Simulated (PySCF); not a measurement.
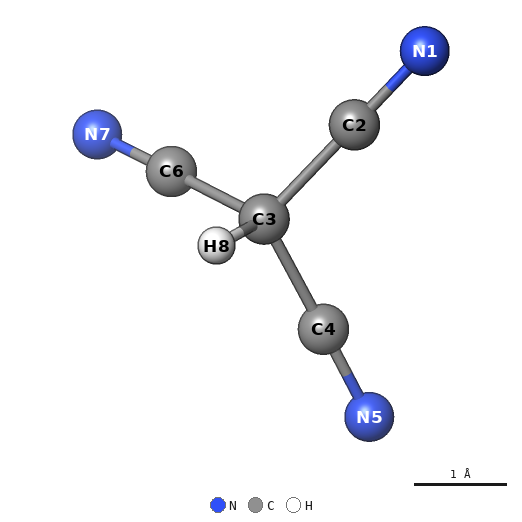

The view is orthographic, and the bar gives the scale. The computed structure is the end point of a PBE0-D3(BJ)/def2-SVP optimisation. No frequency run is at hand to confirm it as a minimum.

Write Cartesian coordinates in Å in the frame of the picture: x to the right, y up, z towards the viewer, origin at the mean of the atomic positions.

```xyz
8
C4HN3
N    1.61   1.76   0.91
C    0.84   0.95   0.61
C   -0.15  -0.08   0.26
C    0.50  -1.29  -0.27
N    1.00  -2.25  -0.67
C   -1.16   0.44  -0.67
N   -1.97   0.84  -1.38
H   -0.67  -0.37   1.20
```

Time and hardware: the PBE0-D3(BJ)/def2-SVP geometry optimisation behind this (8 atoms in its input) took 16 s (wall time) on one thread (processor not recorded).
